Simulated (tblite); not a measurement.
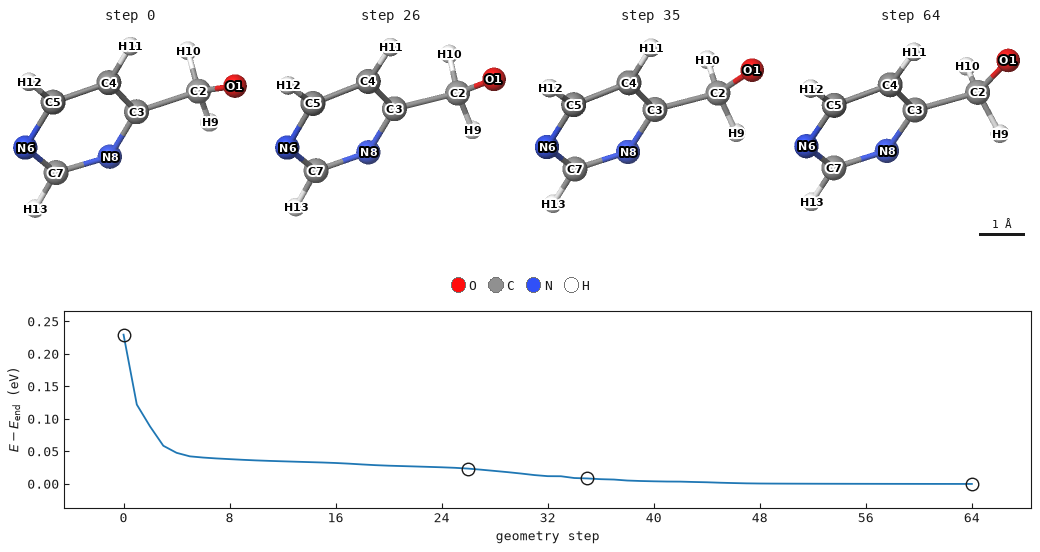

Frames of a relaxation of C5H5N2O (multiplicity 2), marked on the history of the run. Style: ball-and-stick. Shown from a free direction.

The calculation used tblite, GFN2-xTB geometry optimisation, gas phase. 

Q: Describe the path.

A: O1 moves most after the best rigid fit: 0.62 Å. By element the largest moves are O 0.62 Å, H 0.58 Å, N 0.16 Å, C 0.14 Å. Near-neighbour distances that change, for instance: C3–N8 1.350 → 1.315 Å, C5–N6 1.347 → 1.322 Å, N6–C7 1.339 → 1.315 Å, C7–N8 1.336 → 1.319 Å. Among the angles between lasting bonds that change: O1–C2–H10 118.4° → 111.1°, H9–C2–H10 100.1° → 106.7°, O1–C2–C3 110.2° → 115.1°. Groups turn about C2–C3 by about 35°. After 64 geometry steps the energy has fallen by 0.230 eV. From step 0 to 26: H9 moves most (0.22 Å), energy −0.206 eV. From step 26 to 35: O1 moves most (0.21 Å), energy −0.015 eV. From step 35 to 64: O1 moves most (0.24 Å), energy −0.008 eV.

Time and hardware: the GFN2-xTB geometry optimisation behind this (13 atoms in its input) took 0.36 s of wall time on one thread of Arm Neoverse V1, with a peak memory of 0.17 GiB. The host was shared, so the time is rough.
